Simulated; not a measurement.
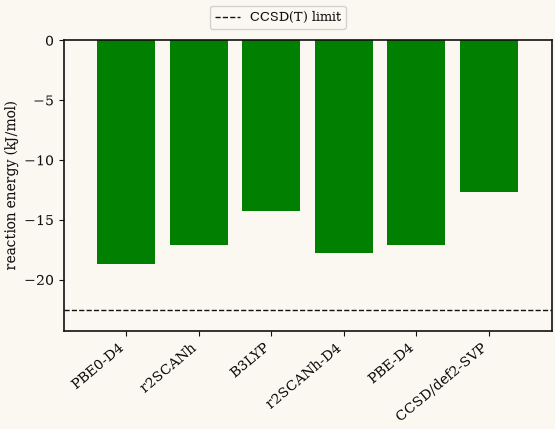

Electronic reaction energy of C₃H₁₀N₂ (CNCCN) + CH₄ (C) → C₄H₁₁N (CCCNC) + NH₃ (N) (SMILES in brackets) at several levels (functionals in def2-TZVPP unless a basis is named), isolated molecules at PBE0-D4 triple-zeta geometries, minima by their frequencies, no zero-point or thermal terms. The line is frozen-core CCSD(T) at the basis limit (MP2 extrapolated from triple and quadruple zeta, plus CCSD(T) less MP2 in a smaller set). No dispersion term is added to r2SCANh and B3LYP. The distance of CCSD/def2-SVP to the limit includes basis error.

Q: What range do the values span, the line included?

A: From −22.5 kJ/mol (CCSD(T) limit) to −12.7 kJ/mol (CCSD/def2-SVP).

Q: What do zero-point energy and temperature add?

A: Zero-point change 0.7 kJ/mol; at 298.15 K and 1 bar the CCSD(T) limit plus thermal terms gives an enthalpy of reaction of −21.4 and a free energy of −25.0 kJ/mol (harmonic PBE0-D4 modes, ideal gas).

Caveats: one conformer of each flexible molecule.
